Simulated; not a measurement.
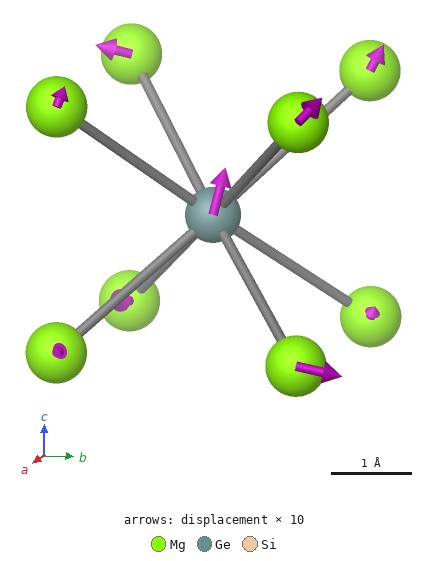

A relaxation of solid Mg64Ge28Si4 (a generated structure, set up in P1). The starting structure is drawn; purple arrows show the displacements, magnified 10 times.

A ball-and-stick model of the atoms within 4.2 Å of the atom that moves most (axes of the cell of the calculation), seen slightly off an axis.

These are results of DFT, PBEsol, PAW, plane waves, not measurements. (plane-wave cutoff 420 eV; k-point mesh 1 × 1 × 1; mesh shifted by (0.25, 0.25, 0.25); no spin polarisation; cell relaxed at fixed shape; force threshold 0.03 eV/Å; at most 80 steps)

**What happened in the run?**

After 3 geometry steps the energy has fallen by 3.3 meV per atom. The largest force component goes from 0.39 to 0.016 eV/Å. Pressure: 0.05 GPa at the start and 0.03 GPa at the end. The atom that moves furthest is a Ge atom (0.062 Å roughly along [−1 1 3]). By element the largest moves are Ge 0.062 Å, Mg 0.060 Å, Si 0.059 Å. The cell doesn't change. Among the contacts that change: Ge–Mg 2.686 → 2.753 Å, Ge–Mg 2.723 → 2.756 Å, Ge–Mg 2.778 → 2.755 Å, Ge–Mg 2.748 → 2.757 Å. The space group (tolerance 0.01 Å) goes from P1 (No. 1) to Cm (No. 8).

The run behind this (96 atoms in its input) took 5.9 s of wall time on one NVIDIA GB200 GPU, with 8 threads of Arm Neoverse V2. Command: `dft run in.yaml --threads 8 --pin off --max-ram 118750MiB --runs-dir r --events-out ev --progress --plain --backend cuda --devices 0, --max-vram 170GiB`. The host was shared, so the time is rough. The program was a development build.
